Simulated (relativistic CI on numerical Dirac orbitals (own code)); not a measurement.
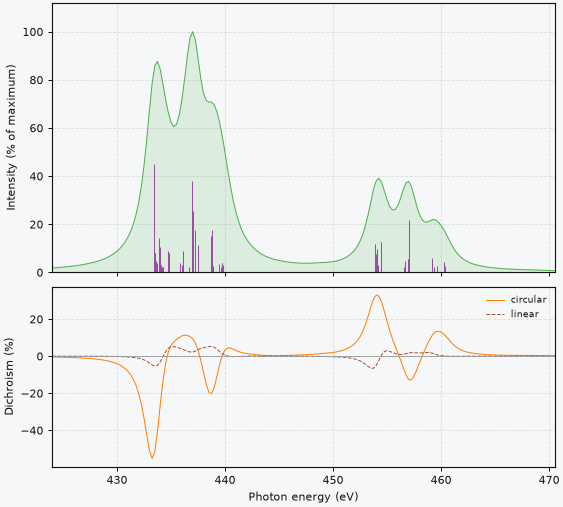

M₂,₃ X-ray absorption of Tc⁴⁺ (technetium, Z = 43), [Kr] 4d³, in a field of D3d symmetry with 10Dq = 45,550, Dσ = −510, Dτ = 60 cm⁻¹. Sticks are the strongest transitions, on a scale of their own. Multiplet model: relativistic Dirac–Coulomb–Breit theory, one configuration a step, Slater integrals scaled by 1, 300 K, Voigt broadening (Lorentzian 2 eV, Gaussian 0.4 eV full widths), computed with a radial Dirac CI code. Dichroism is for the ground state at zero temperature, magnetised by an exchange field of 10 meV on Sz (linear: z less the mean of x and y).

**What does the spectrum show?**

The main maxima lie at 433.7 eV (88), 437.0 eV (100), 454.2 eV (39), 456.9 eV (38) and 459.3 eV (22), heights in % of the largest; the centroid is at 441.8 eV. The lower edge holds 0.72 of the intensity (branching ratio, edges parted at 448 eV, split at the minimum of the curve and uncertain by about 0.02), and the core spin-orbit splitting of the orbitals is 20.2 eV. The ground state has S = 1.50. The circular dichroism (Δm = −1 less Δm = +1) is largest at 433.2 eV, −55 % of the isotropic maximum; its integrals over the lower and upper edge are −0.035 and 0.036 of the sum over the three polarisations. The magnetised ground state has ⟨Lz⟩ = 0.09 and ⟨Sz⟩ = −1.50.

Known limits: free-ion energies, so absolute edge positions are off by a few eV from solids.
